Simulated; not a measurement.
A series of calculations on WPH₈Cl

Part 1: Relaxation

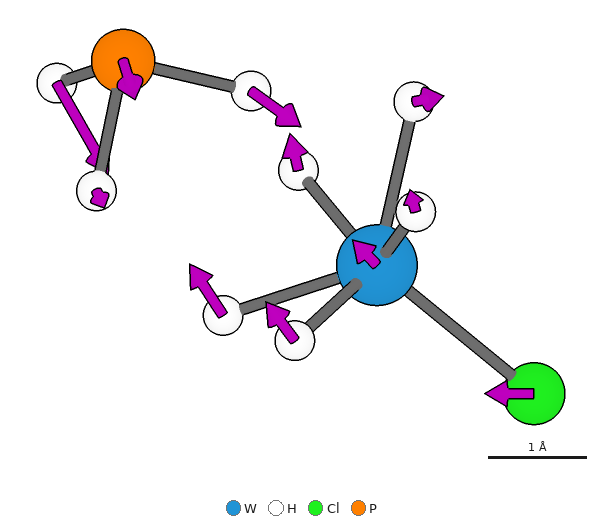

This is a relaxation of WPH8Cl. The starting structure is drawn; purple arrows show the displacements, 5 times their true length. The two geometries are superimposed by the best rigid fit.

A ball-and-stick model, seen from a free direction.

The run was meant to prepare an end point of a later path (reaction) calculation, from a guessed geometry; whether the relaxed structure still is that end point isn't judged here.

Computed with an electronic-structure code, RKS BLYP-D4/def2-SVP. Set-up: no spin polarisation; force threshold 0.03 eV/Å; at most 50 steps.

### Which element moves most?

Hydrogen: up to 0.23 Å, against 0.11 Å for phosphorus.

### What did the optimiser do to the structure, and how much energy did it gain?

The largest move after the best rigid fit is that of an H atom, 0.23 Å. Largest moves by element: H 0.23 Å, P 0.11 Å, Cl 0.10 Å, W 0.08 Å. Among the contacts that change: P–W 3.631 → 3.465 Å, H–W 2.386 → 2.228 Å, H–P 1.440 → 1.470 Å, H–W 1.713 → 1.701 Å. Bond angles that change, for instance: H–W–Cl 115.5° → 112.9°, H–W–H 120.6° → 122.8°. Over 5 accepted moves (6 points after the start) the energy falls by 0.83 kcal/mol. Largest force component: 0.35 eV/Å at the start, 0.0059 eV/Å at the end. The line search rejected the trial step at point 1 of the run, counted from 0.

Part 2: Relaxation

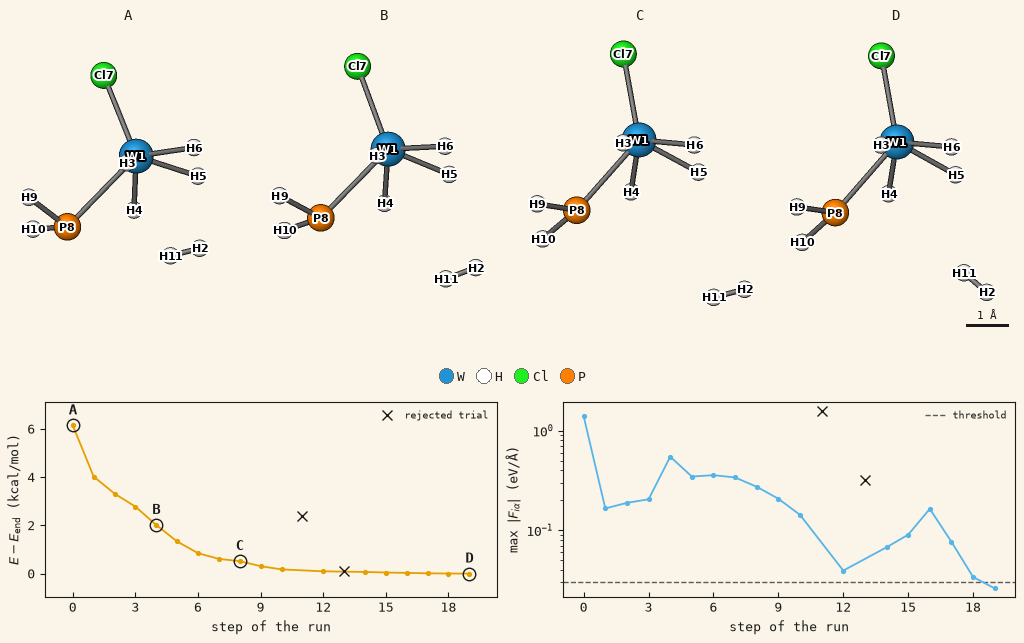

Frames of a relaxation of WPH8Cl, marked on the history of the run. Style: ball-and-stick. Shown at a tilt.

The run was meant to prepare an end point of a later path (reaction) calculation, from a guessed geometry; whether the relaxed structure still is that end point isn't judged here.

Level of theory: RKS BLYP-D4/def2-SVP. (no spin polarisation; force threshold 0.03 eV/Å; at most 50 steps)

> What happens along the run?

The energy falls by 6.14 kcal/mol in 17 accepted moves (19 points after the start). Largest force component: 1.4 eV/Å at the start, 0.026 eV/Å at the end. The line search rejected the trial steps at points 11, 13 of the run, counted from 0. The largest move after the best rigid fit is that of H2, 1.25 Å. By element the largest moves are H 1.25 Å, Cl 0.56 Å, W 0.42 Å, P 0.37 Å. Near-neighbour distances that change, for instance: W1–H2 2.922 → 4.568 Å, W1–H11 2.772 → 3.844 Å, W1–P8 2.442 → 2.334 Å, H2–H11 0.722 → 0.766 Å. Among the angles between lasting bonds that change: W1–P8–H10 102.6° → 122.8°, W1–P8–H9 103.6° → 122.7°, H6–W1–P8 120.0° → 105.7°. The run took 57 s on 2 threads of Arm Neoverse V1, with other jobs on the host, peak memory 0.15 GiB. From step 0 to 4: H11 moves most (0.77 Å), energy −4.13 kcal/mol. From step 4 to 8: H2 moves most (0.65 Å), energy −1.50 kcal/mol. From step 8 to 19: H11 moves most (0.66 Å), energy −0.52 kcal/mol.

| step | E − E(0), kcal/mol | largest force component, eV/Å | note |
| --- | --- | --- | --- |
| 0 | 0.00 | 1.3889 |  |
| 1 | -2.12 | 0.1657 |  |
| 2 | -2.83 | 0.1889 |  |
| 3 | -3.36 | 0.2048 |  |
| 4 | -4.13 | 0.5485 |  |
| 5 | -4.81 | 0.3466 |  |
| 6 | -5.29 | 0.3579 |  |
| 7 | -5.53 | 0.3392 |  |
| 8 | -5.63 | 0.2736 |  |
| 9 | -5.83 | 0.2076 |  |
| 10 | -5.97 | 0.1430 |  |
| 11 | -3.76 | 1.5897 | rejected |
| 12 | -6.05 | 0.0394 |  |
| 13 | -6.04 | 0.3225 | rejected |
| 14 | -6.07 | 0.0676 |  |
| 15 | -6.10 | 0.0904 |  |
| 16 | -6.11 | 0.1642 |  |
| 17 | -6.13 | 0.0767 |  |
| 18 | -6.14 | 0.0341 |  |
| 19 | -6.14 | 0.0261 |  |

Limits of the set-up: the start holds two separate molecules, 2.4 Å apart at their closest, whose relative position is a soft coordinate.

Part 3: Path

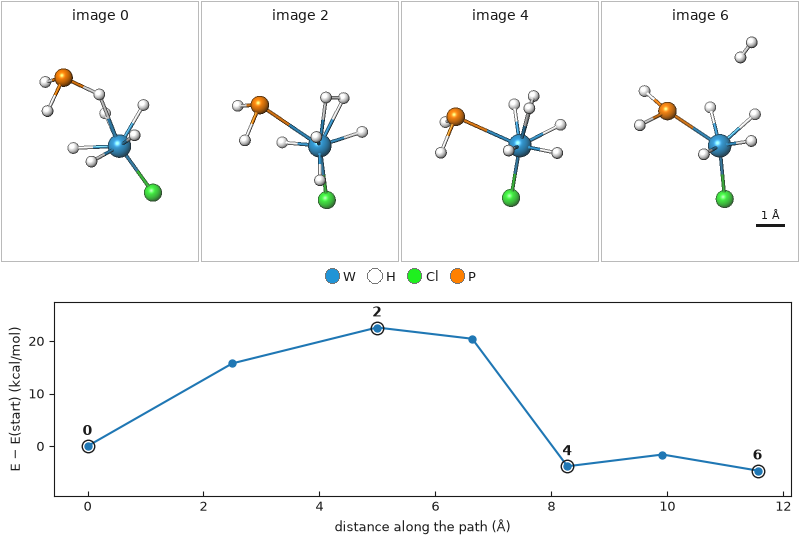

A nudged-elastic-band calculation for WPH8Cl. Images are numbered from 0 (start) to 6 (end). A ball-and-stick model, seen from a free direction.

Theory: RKS BLYP-D4/def2-SVP. Set-up: 5 movable images; climbing image; force threshold 0.05 eV/Å; iteration limit 60; starting path through a guess of the saddle point.

> What happens along the path, and what is the barrier?

The path has more than one stage, and so few images may leave a stage unresolved. Breaking: H–P (1.47 → 3.53 Å), 2 H–W (1.70–2.23 → 3.84–4.57 Å). Forming: H–H (1.87 → 0.77 Å), P–W (3.47 → 2.33 Å). Forward barrier 22.6 kcal/mol, backward barrier 27.2 kcal/mol, with image 2 at the top; the reaction energy is −4.7 kcal/mol. The profile has 2 maxima (images 2, 5) with a dip at image 4 (−3.8 kcal/mol), so the process runs in steps. The band converged in 37 iterations. The largest component of the band force went from 7.6 to 0.036 eV/Å. The climbing image converged on the top of the path. Its vibrational analysis gives 2 imaginary modes over 30i cm⁻¹, so it isn't confirmed as a transition state.

The run took 8.6 min on 2 threads of Arm Neoverse V1 (shared host), peak memory 0.16 GiB.
